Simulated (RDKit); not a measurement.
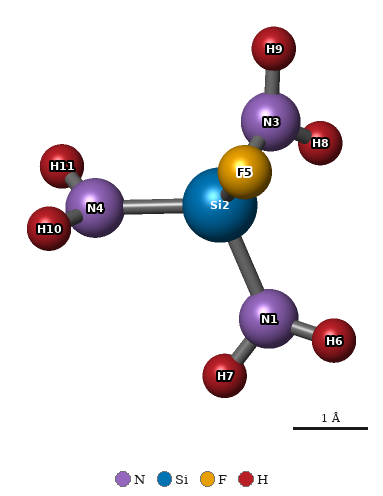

Figure 1. The input geometry (ball-and-stick view, seen at a tilt; atoms are numbered from 1 in the order of the input). Bond lengths as drawn: F–Si 1.61 Å, H–N 1.00 to 1.01 Å and N–Si 1.70 Å.

## Geometry relaxation, with input and output: SiN3H6F

- system: SiN3H6F
- method: MMFF94 (RDKit 2026.09.1)

The geometry comes from this level: PBE0-D4/def2-TZVP.

Input (run.py)
```python
import json
import numpy as np
from rdkit import Chem
from rdkit.Chem import AllChem
from rdkit.Chem import rdDetermineBonds

molecule = Chem.MolFromXYZFile("mol.xyz")
rdDetermineBonds.DetermineBonds(molecule, charge=0)
print("perceived SMILES:", Chem.MolToSmiles(Chem.RemoveHs(molecule)))
symbols = [a.GetSymbol() for a in molecule.GetAtoms()]
start = molecule.GetConformer().GetPositions().copy()

props = AllChem.MMFFGetMoleculeProperties(molecule, mmffVariant="MMFF94")
ff = AllChem.MMFFGetMoleculeForceField(molecule, props)
e0 = ff.CalcEnergy()
print(f"start   E = {e0:.5f} kcal/mol")
path, flag, n = [], 1, 0
while flag and n < 2000:
    flag = ff.Minimize(maxIts=50, forceTol=0.0001)
    n += 50
    path.append((n, ff.CalcEnergy(), molecule.GetConformer().GetPositions().tolist()))
    print(f"{n:5d}   E = {path[-1][1]:.5f} kcal/mol")
print("converged" if flag == 0 else "iteration limit reached")
final = molecule.GetConformer().GetPositions()
for a, p in zip(symbols, final):
    print(f"{a:<2} {p[0]:11.5f} {p[1]:11.5f} {p[2]:11.5f}")
print(f"energy gained {e0 - path[-1][1]:.4f} kcal/mol")
json.dump(dict(symbols=symbols, start=start.tolist(), start_energy=e0, energy=path[-1][1], final=final.tolist(), path=path, success=flag == 0), open("results.json", "w"))
```

File mol.xyz
```
11

N     -1.479800    -0.660900    -0.004000
Si    -0.084200     0.307600    -0.010500
N      0.807100     0.058700     1.413100
N      0.866600    -0.030000    -1.376600
F     -0.528500     1.851400    -0.074200
H     -2.324300    -0.402500     0.476200
H     -1.639700    -1.321400    -0.743700
H      0.498800    -0.611200     2.095100
H      1.441800     0.739500     1.792200
H      0.704000     0.387500    -2.276400
H      1.803600    -0.375800    -1.270400
```

Hardware: 1 thread of Arm Neoverse V2, 24 GiB of memory available, shared host.

Run as:
```bash
python run.py
```

Output
```
perceived SMILES: N[Si](N)(N)F
start   E = -263.93409 kcal/mol
   50   E = -291.40944 kcal/mol
  100   E = -291.40946 kcal/mol
converged
N     -1.24937    -0.60505     0.58719
Si    -0.12468     0.43383    -0.02180
N      1.19762     0.14185     0.91696
N      0.28072    -0.25924    -1.46066
F     -0.57217     1.93496    -0.10254
H     -2.16168    -0.19305     0.41335
H     -1.22122    -1.41451    -0.02793
H      0.96034    -0.68717     1.45622
H      1.24199     0.88400     1.60942
H      0.58149     0.48920    -2.07841
H      1.13236    -0.78192    -1.27101
energy gained 27.4754 kcal/mol
```

Trajectory as extended XYZ (Å, eV, eV/Å), 2 frames, from step=50 to step=100
```
11
Properties=species:S:1:pos:R:3 step=50 energy=-12.63671
N    -1.2492   -0.6051    0.5872
Si   -0.1246    0.4339   -0.0217
N     1.1977    0.1419    0.9171
N     0.2807   -0.2593   -1.4605
F    -0.5722    1.9350   -0.1026
H    -2.1615   -0.1931    0.4135
H    -1.2211   -1.4143   -0.0286
H     0.9602   -0.6871    1.4565
H     1.2420    0.8840    1.6096
H     0.5812    0.4890   -2.0786
H     1.1322   -0.7820   -1.2711
11
Properties=species:S:1:pos:R:3 step=100 energy=-12.63671
N    -1.2494   -0.6050    0.5872
Si   -0.1247    0.4338   -0.0218
N     1.1976    0.1419    0.9170
N     0.2807   -0.2592   -1.4607
F    -0.5722    1.9350   -0.1025
H    -2.1617   -0.1930    0.4133
H    -1.2212   -1.4145   -0.0279
H     0.9603   -0.6872    1.4562
H     1.2420    0.8840    1.6094
H     0.5815    0.4892   -2.0784
H     1.1324   -0.7819   -1.2710
```

Key numbers

- outcome: converged
- total energy: −0.464391 hartree
- peak memory: 0.074 GiB

Cost: the RDKit run behind this (11 atoms in its input) needed 0.16 s of wall time on one thread of Arm Neoverse V2. The machine was shared, so the time is rough.
